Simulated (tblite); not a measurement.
Geometry relaxation, with input and output: C6H6O2Si (part 1 of 3)

- system: C6H6O2Si
- method: GFN2-xTB geometry optimisation, gas phase (tblite 0.8.0)

It belongs to a series of runs on one base structure; here: H on C replaced by COOH.

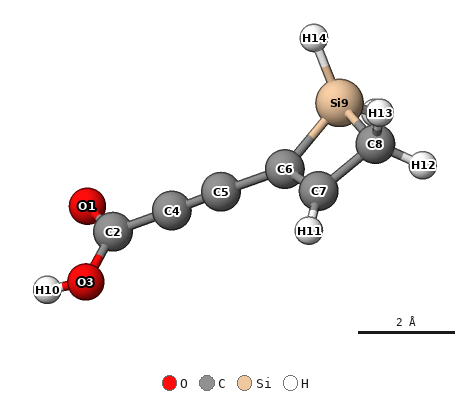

*The structure as given in the input (ball-and-stick view, seen at a tilt; atoms are numbered from 1 in the order of the input).*

Bond lengths as drawn: C–C 1.20 to 1.55 Å, C–H 1.09 to 1.10 Å, C–O 1.23 to 1.34 Å, C–Si 1.85 to 1.89 Å, H–O 0.96 Å and H–Si 1.48 Å.

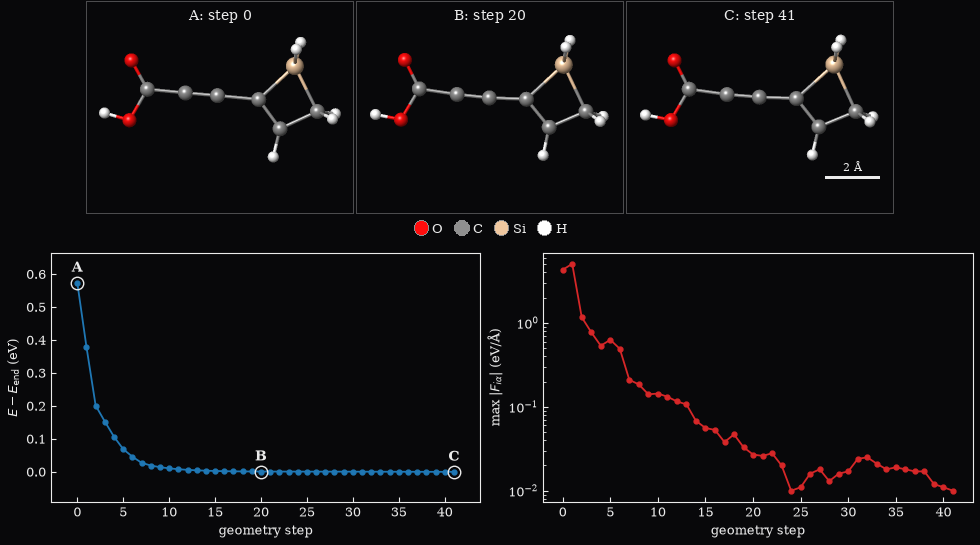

*Frames of the relaxation (ball-and-stick view, seen on its broad side) above the curves, on which the letters mark them (steps are counted from 0).*

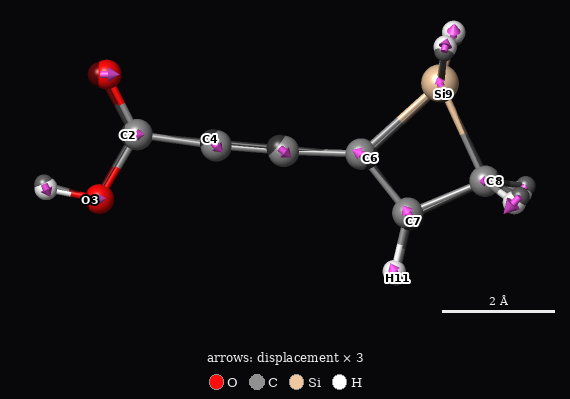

*Start (faint) and end (solid) with the displacements as pink arrows, magnified 3 times (ball-and-stick view, seen on its broad side). The two geometries are laid on each other by the best rigid fit.*

The largest moves after the best rigid fit, 0.15 Å, are those of H12 and H13. Largest moves by element: H 0.15 Å, O 0.12 Å, C 0.09 Å, Si 0.06 Å. Among the contacts that change: C5–C6 1.545 → 1.388 Å, C6–Si9 1.850 → 1.909 Å, C8–Si9 1.893 → 1.933 Å, C7–C8 1.538 → 1.500 Å. Among the angles that change: C2–O3–H10 104.1° → 109.5°, C6–C7–C8 101.0° → 105.4°, Si9–C8–H12 113.2° → 117.6°. Over 41 geometry steps the energy falls by 0.574 eV. The largest force component goes from 4.3 to 0.01 eV/Å. (Atoms are counted from 1 in the order of the input.)

The input that produced these results follows, with the program's output.

Input:
```
{"job": {"kind": "relax", "xc": "GFN2-xTB", "basis": "xTB"}, "charge": 0, "multiplicity": 1}
O      4.035900    -1.444200    -0.098300
C      3.459200    -0.361300    -0.218500
O      4.146400     0.775600    -0.419100
C      2.041300    -0.197300    -0.133900
C      0.849500    -0.075000    -0.047600
C     -0.684000     0.097600     0.032300
C     -1.465100     1.197000    -0.066300
C     -2.861200     0.582600     0.134500
Si    -2.049000    -1.118600     0.312100
H      5.068100     0.492000    -0.447200
H     -1.195400     2.238200    -0.234000
H     -3.543800     0.650000    -0.728300
H     -3.413900     0.904900     1.034000
H     -2.098900    -1.692800     1.678300
H     -2.293600    -2.040600    -0.820100
```

The first line tells a small driver script what to run in tblite; the rest is the geometry in Å.

Command:
```bash
OMP_NUM_THREADS=1 python <driver script> task.json out
```

What the program printed:
```
step      E/eV     max force
  0    -697.45416    4.400
  1    -697.64885    5.121
  2    -697.82696    1.190
  3    -697.87536    1.028
  4    -697.92151    0.721
  5    -697.95910    0.638
  6    -697.98201    0.543
  7    -698.00052    0.230
  8    -698.00875    0.198
  9    -698.01385    0.146
 10    -698.01735    0.155
 11    -698.01999    0.142
 12    -698.02197    0.121
 13    -698.02342    0.109
 14    -698.02451    0.070
 15    -698.02535    0.064
 16    -698.02600    0.057
 17    -698.02645    0.044
 18    -698.02673    0.048
 19    -698.02691    0.033
 20    -698.02703    0.032
 21    -698.02713    0.031
 22    -698.02720    0.028
 23    -698.02724    0.021
 24    -698.02727    0.012
 25    -698.02729    0.011
 26    -698.02731    0.017
 27    -698.02734    0.019
 28    -698.02737    0.018
 29    -698.02741    0.017
 30    -698.02744    0.018
 31    -698.02749    0.024
 32    -698.02756    0.025
 33    -698.02763    0.023
 34    -698.02768    0.021
 35    -698.02772    0.020
 36    -698.02776    0.019
 37    -698.02782    0.019
 38    -698.02788    0.019
 39    -698.02793    0.013
 40    -698.02795    0.011
 41    -698.02796    0.010
```

Trajectory as extended XYZ (Å, eV, eV/Å), 42 frames, from step=0 to step=41:
```
15
Properties=species:S:1:pos:R:3:forces:R:3 step=0 energy=-697.45416
O     4.0359   -1.4442   -0.0983   -0.8820   1.5100  -0.2110
C     3.4592   -0.3613   -0.2185    0.6860  -1.5660   0.3120
O     4.1464    0.7756   -0.4191   -0.3450  -0.3720   0.0280
C     2.0413   -0.1973   -0.1339    0.5790   0.1080  -0.0810
C     0.8495   -0.0750   -0.0476   -4.3030   0.9100   0.1110
C    -0.6840    0.0976    0.0323    4.2290   0.4290  -0.3110
C    -1.4651    1.1970   -0.0663   -0.2270  -0.7690   0.1810
C    -2.8612    0.5826    0.1345   -0.2520   0.5440  -0.0770
Si   -2.0490   -1.1186    0.3121   -0.3300  -1.4750   0.2730
H     5.0681    0.4920   -0.4472    0.3800   0.2610  -0.0550
H    -1.1954    2.2382   -0.2340   -0.2000  -0.3790   0.0640
H    -3.5438    0.6500   -0.7283    0.3330   0.3900   0.3180
H    -3.4139    0.9049    1.0340    0.3380   0.2650  -0.4990
H    -2.0989   -1.6928    1.6783   -0.0320   0.0290  -0.4190
H    -2.2936   -2.0406   -0.8201    0.0260   0.1150   0.3680
15
Properties=species:S:1:pos:R:3:forces:R:3 step=1 energy=-697.64885
O     4.0232   -1.4226   -0.1013    0.9210  -1.8530   0.1680
C     3.4690   -0.3837   -0.2140   -1.3740   1.6350  -0.0470
O     4.1415    0.7703   -0.4187    0.0840  -0.3100   0.0030
C     2.0496   -0.1958   -0.1351   -5.0630   0.6950   0.3250
C     0.7880   -0.0620   -0.0460    3.6320   0.1020  -0.4040
C    -0.6236    0.1037    0.0279    0.4020   0.3970  -0.0420
C    -1.4683    1.1860   -0.0637    0.4560  -0.9140   0.1400
C    -2.8648    0.5904    0.1334    0.4570  -0.1880  -0.0250
Si   -2.0537   -1.1397    0.3160    0.3360  -0.0660   0.0010
H     5.0735    0.4958   -0.4480    0.0690   0.3750  -0.0520
H    -1.1982    2.2327   -0.2331   -0.2510  -0.4760   0.0830
H    -3.5390    0.6556   -0.7237    0.1770   0.4060   0.0950
H    -3.4091    0.9086    1.0269    0.2010   0.3500  -0.2590
H    -2.0993   -1.6924    1.6723   -0.0370  -0.0940  -0.1700
H    -2.2932   -2.0390   -0.8148   -0.0100  -0.0570   0.1830
15
Properties=species:S:1:pos:R:3:forces:R:3 step=2 energy=-697.82696
O     4.0273   -1.4323   -0.1008   -0.1550  -0.2090   0.0190
C     3.4594   -0.3765   -0.2127   -1.1710   0.1740   0.1170
O     4.1403    0.7651   -0.4185   -0.0960  -0.2420   0.0200
C     2.0031   -0.1883   -0.1323    0.9830   0.0000  -0.0660
C     0.7993   -0.0558   -0.0493   -0.5580   0.5760  -0.0940
C    -0.5956    0.1100    0.0257   -0.9280   0.1380   0.0830
C    -1.4652    1.1726   -0.0613    0.7250  -0.5620   0.0590
C    -2.8618    0.5916    0.1327    0.6130  -0.4700   0.0040
Si   -2.0522   -1.1487    0.3176    0.5940   0.4150  -0.1050
H     5.0763    0.5009   -0.4488   -0.0170   0.2870  -0.0360
H    -1.2018    2.2259   -0.2319   -0.2650  -0.5540   0.0970
H    -3.5354    0.6618   -0.7210    0.1570   0.3840   0.0070
H    -3.4052    0.9136    1.0215    0.1820   0.3570  -0.1550
H    -2.0999   -1.6932    1.6683   -0.0380  -0.1550  -0.0350
H    -2.2932   -2.0389   -0.8109   -0.0260  -0.1400   0.0860
15
Properties=species:S:1:pos:R:3:forces:R:3 step=3 energy=-697.87536
O     4.0266   -1.4377   -0.1004   -0.7640   0.6860  -0.0580
C     3.4420   -0.3719   -0.2112    0.0720  -0.7750   0.1430
O     4.1391    0.7613   -0.4183   -0.2420  -0.1080   0.0190
C     2.0070   -0.1870   -0.1326   -0.1620   0.1220   0.0120
C     0.7969   -0.0478   -0.0512   -0.0510   0.4640  -0.1130
C    -0.6053    0.1127    0.0266    0.1460  -0.4690   0.0820
C    -1.4550    1.1634   -0.0602   -0.0080   0.1640   0.0030
C    -2.8531    0.5854    0.1327    0.3110  -0.2220  -0.0050
Si   -2.0440   -1.1440    0.3163    0.4160   0.0420  -0.0390
H     5.0764    0.5055   -0.4494   -0.0380   0.1750  -0.0210
H    -1.2058    2.2177   -0.2305   -0.1890  -0.4830   0.0820
H    -3.5329    0.6677   -0.7206    0.2590   0.3330   0.0750
H    -3.4023    0.9190    1.0188    0.2670   0.2870  -0.2170
H    -2.1005   -1.6954    1.6674   -0.0180  -0.1220  -0.0840
H    -2.2935   -2.0408   -0.8093    0.0010  -0.0940   0.1210
15
Properties=species:S:1:pos:R:3:forces:R:3 step=4 energy=-697.92151
O     4.0138   -1.4319   -0.1009   -0.4510  -0.1410   0.0500
C     3.4280   -0.3803   -0.2073    0.1680   0.0690  -0.0180
O     4.1339    0.7557   -0.4177   -0.3010  -0.0480   0.0270
C     2.0010   -0.1829   -0.1323   -0.0510   0.0860   0.0110
C     0.7954   -0.0327   -0.0551   -0.2280   0.3570  -0.0630
C    -0.6064    0.1080    0.0283    0.5350  -0.4820   0.0400
C    -1.4466    1.1568   -0.0590   -0.3710   0.1550   0.0180
C    -2.8406    0.5769    0.1325   -0.0110   0.0730  -0.0160
Si   -2.0304   -1.1410    0.3149    0.2200  -0.3160   0.0250
H     5.0762    0.5127   -0.4503   -0.1590   0.1140  -0.0060
H    -1.2126    2.2021   -0.2278   -0.0500  -0.1410   0.0250
H    -3.5260    0.6788   -0.7186    0.3380   0.2430   0.1040
H    -3.3950    0.9287    1.0123    0.3290   0.1910  -0.2230
H    -2.1013   -1.6992    1.6647    0.0040  -0.0970  -0.1070
H    -2.2938   -2.0438   -0.8055    0.0270  -0.0630   0.1340
15
Properties=species:S:1:pos:R:3:forces:R:3 step=5 energy=-697.95910
O     3.9942   -1.4348   -0.0999   -0.4610  -0.2360   0.0810
C     3.4106   -0.3817   -0.2038    0.4300   0.0320  -0.0740
O     4.1223    0.7474   -0.4165   -0.1400   0.1810   0.0000
C     1.9922   -0.1762   -0.1317   -0.2980   0.1080   0.0290
C     0.7868   -0.0078   -0.0608    0.6300   0.0770  -0.0610
C    -0.5948    0.0963    0.0305   -0.2090   0.0680  -0.0030
C    -1.4427    1.1480   -0.0566   -0.2130  -0.3410   0.0580
C    -2.8265    0.5693    0.1318   -0.1620   0.1530  -0.0080
Si   -2.0108   -1.1452    0.3141   -0.0040  -0.4270   0.0560
H     5.0731    0.5240   -0.4516   -0.3490   0.0400   0.0160
H    -1.2215    2.1819   -0.2243    0.1010   0.2880  -0.0460
H    -3.5113    0.6968   -0.7141    0.3080   0.1300   0.0060
H    -3.3799    0.9440    1.0000    0.2960   0.1120  -0.0820
H    -2.1022   -1.7056    1.6590    0.0270  -0.1020  -0.0530
H    -2.2935   -2.0485   -0.7981    0.0430  -0.0830   0.0820
15
Properties=species:S:1:pos:R:3:forces:R:3 step=6 energy=-697.98201
O     3.9750   -1.4388   -0.0982   -0.2070  -0.4920   0.1010
C     3.4068   -0.3833   -0.2027    0.1130   0.2810  -0.0950
O     4.1137    0.7457   -0.4158   -0.0630   0.2130  -0.0060
C     1.9876   -0.1713   -0.1312    0.2180   0.0450  -0.0050
C     0.7893    0.0078   -0.0648    0.0980   0.0430   0.0000
C    -0.5946    0.0918    0.0318    0.0320   0.0080  -0.0220
C    -1.4425    1.1366   -0.0543   -0.1690   0.0830  -0.0160
C    -2.8205    0.5668    0.1314   -0.1380  -0.0040   0.0170
Si   -1.9995   -1.1534    0.3143   -0.1580  -0.3050   0.0540
H     5.0657    0.5310   -0.4521   -0.3140   0.0240   0.0140
H    -1.2251    2.1750   -0.2230    0.1080   0.1880  -0.0300
H    -3.4983    0.7091   -0.7117    0.2040   0.0770  -0.1210
H    -3.3669    0.9546    0.9920    0.2020   0.0990   0.0750
H    -2.1024   -1.7109    1.6551    0.0340  -0.1280   0.0230
H    -2.2928   -2.0526   -0.7927    0.0390  -0.1310   0.0120
15
Properties=species:S:1:pos:R:3:forces:R:3 step=7 energy=-698.00052
O     3.9538   -1.4498   -0.0950   -0.1250  -0.1870   0.0480
C     3.4055   -0.3814   -0.2033   -0.0270   0.0520  -0.0400
O     4.1053    0.7485   -0.4154   -0.0620   0.1320   0.0000
C     1.9888   -0.1662   -0.1310    0.2100   0.0610  -0.0150
C     0.7929    0.0222   -0.0682   -0.0900  -0.0340   0.0330
C    -0.5937    0.0865    0.0327    0.0520   0.1650  -0.0510
C    -1.4454    1.1314   -0.0531    0.0880   0.0590  -0.0360
C    -2.8173    0.5632    0.1314   -0.0430  -0.0960   0.0250
Si   -1.9927   -1.1650    0.3154   -0.2030  -0.0570   0.0270
H     5.0535    0.5375   -0.4522   -0.1150   0.0140   0.0020
H    -1.2263    2.1713   -0.2223    0.0950   0.1300  -0.0200
H    -3.4836    0.7211   -0.7125    0.0750   0.0240  -0.2090
H    -3.3520    0.9658    0.9871    0.0850   0.0770   0.1930
H    -2.1018   -1.7181    1.6526    0.0330  -0.1570   0.1050
H    -2.2914   -2.0589   -0.7881    0.0250  -0.1850  -0.0620
15
Properties=species:S:1:pos:R:3:forces:R:3 step=8 energy=-698.00875
O     3.9408   -1.4571   -0.0928   -0.0480   0.0070   0.0070
C     3.4059   -0.3808   -0.2043   -0.1410  -0.0350   0.0020
O     4.0999    0.7524   -0.4152   -0.0350   0.0000   0.0100
C     1.9911   -0.1624   -0.1310    0.0650   0.0810  -0.0160
C     0.7948    0.0279   -0.0692   -0.0590  -0.0680   0.0350
C    -0.5924    0.0872    0.0322    0.0340   0.0810  -0.0350
C    -1.4454    1.1297   -0.0532    0.1160   0.1330  -0.0450
C    -2.8168    0.5602    0.1319    0.0130  -0.0370   0.0120
Si   -1.9933   -1.1716    0.3164   -0.1340   0.0800   0.0020
H     5.0457    0.5406   -0.4522   -0.0060   0.0320  -0.0070
H    -1.2249    2.1724   -0.2224    0.0630   0.0360  -0.0050
H    -3.4752    0.7271   -0.7167    0.0350  -0.0080  -0.1710
H    -3.3434    0.9723    0.9884    0.0450   0.0370   0.1690
H    -2.1009   -1.7245    1.6535    0.0310  -0.1550   0.1100
H    -2.2903   -2.0654   -0.7872    0.0210  -0.1850  -0.0670
15
Properties=species:S:1:pos:R:3:forces:R:3 step=9 energy=-698.01385
O     3.9317   -1.4615   -0.0912   -0.0060   0.1080  -0.0180
C     3.4041   -0.3810   -0.2050   -0.1260  -0.0580   0.0240
O     4.0958    0.7547   -0.4148   -0.0240  -0.0890   0.0140
C     1.9928   -0.1584   -0.1313   -0.0370   0.0790  -0.0140
C     0.7962    0.0299   -0.0692   -0.0980  -0.0690   0.0330
C    -0.5914    0.0886    0.0313    0.0020   0.0260  -0.0190
C    -1.4439    1.1314   -0.0541    0.0850   0.0640  -0.0260
C    -2.8167    0.5583    0.1324    0.0410   0.0850  -0.0110
Si   -1.9962   -1.1745    0.3170   -0.0590   0.0960  -0.0080
H     5.0406    0.5432   -0.4524    0.0490   0.0390  -0.0110
H    -1.2227    2.1743   -0.2227    0.0480   0.0220  -0.0040
H    -3.4690    0.7306   -0.7224    0.0310  -0.0290  -0.0820
H    -3.3370    0.9769    0.9922    0.0340  -0.0070   0.0880
H    -2.0997   -1.7314    1.6560    0.0310  -0.1250   0.0560
H    -2.2891   -2.0730   -0.7878    0.0280  -0.1410  -0.0230
15
Properties=species:S:1:pos:R:3:forces:R:3 step=10 energy=-698.01735
O     3.9259   -1.4630   -0.0905    0.0150   0.1000  -0.0220
C     3.4009   -0.3816   -0.2051   -0.0730  -0.0280   0.0270
O     4.0928    0.7546   -0.4143   -0.0030  -0.0990   0.0100
C     1.9928   -0.1542   -0.1317   -0.1170   0.0640  -0.0090
C     0.7955    0.0295   -0.0685   -0.0560  -0.0640   0.0220
C    -0.5906    0.0904    0.0302   -0.0650  -0.0470   0.0030
C    -1.4415    1.1333   -0.0551    0.0260   0.0520  -0.0120
C    -2.8161    0.5593    0.1324    0.0530   0.1440  -0.0230
Si   -1.9996   -1.1750    0.3174   -0.0030   0.0590  -0.0100
H     5.0380    0.5455   -0.4526    0.0510   0.0320  -0.0100
H    -1.2200    2.1766   -0.2230    0.0410   0.0080  -0.0030
H    -3.4643    0.7321   -0.7276    0.0320  -0.0300   0.0000
H    -3.3321    0.9795    0.9965    0.0300  -0.0300   0.0070
H    -2.0983   -1.7384    1.6587    0.0310  -0.0840  -0.0190
H    -2.2877   -2.0806   -0.7886    0.0380  -0.0800   0.0380
15
Properties=species:S:1:pos:R:3:forces:R:3 step=11 energy=-698.01999
O     3.9220   -1.4627   -0.0902    0.0110   0.0460  -0.0150
C     3.3970   -0.3821   -0.2047   -0.0060   0.0080   0.0190
O     4.0906    0.7529   -0.4138    0.0110  -0.0490   0.0010
C     1.9911   -0.1498   -0.1322   -0.1120   0.0330  -0.0040
C     0.7936    0.0278   -0.0675   -0.0650  -0.0520   0.0140
C    -0.5915    0.0910    0.0294   -0.0900  -0.0620   0.0140
C    -1.4392    1.1360   -0.0561   -0.0100   0.0100   0.0030
C    -2.8147    0.5627    0.1320    0.0450   0.1320  -0.0240
Si   -2.0026   -1.1743    0.3175    0.0180   0.0080  -0.0050
H     5.0369    0.5478   -0.4530    0.0300   0.0140  -0.0060
H    -1.2171    2.1786   -0.2234    0.0470   0.0220  -0.0070
H    -3.4602    0.7325   -0.7318    0.0250  -0.0140   0.0520
H    -3.3279    0.9809    1.0000    0.0210  -0.0290  -0.0490
H    -2.0965   -1.7454    1.6602    0.0300  -0.0440  -0.0840
H    -2.2858   -2.0880   -0.7884    0.0450  -0.0230   0.0900
```

Time and hardware: the GFN2-xTB geometry optimisation behind this (15 atoms in its input) took 0.49 s on one thread of Arm Neoverse N1, with a peak memory of 0.18 GiB. The host was shared with other jobs.
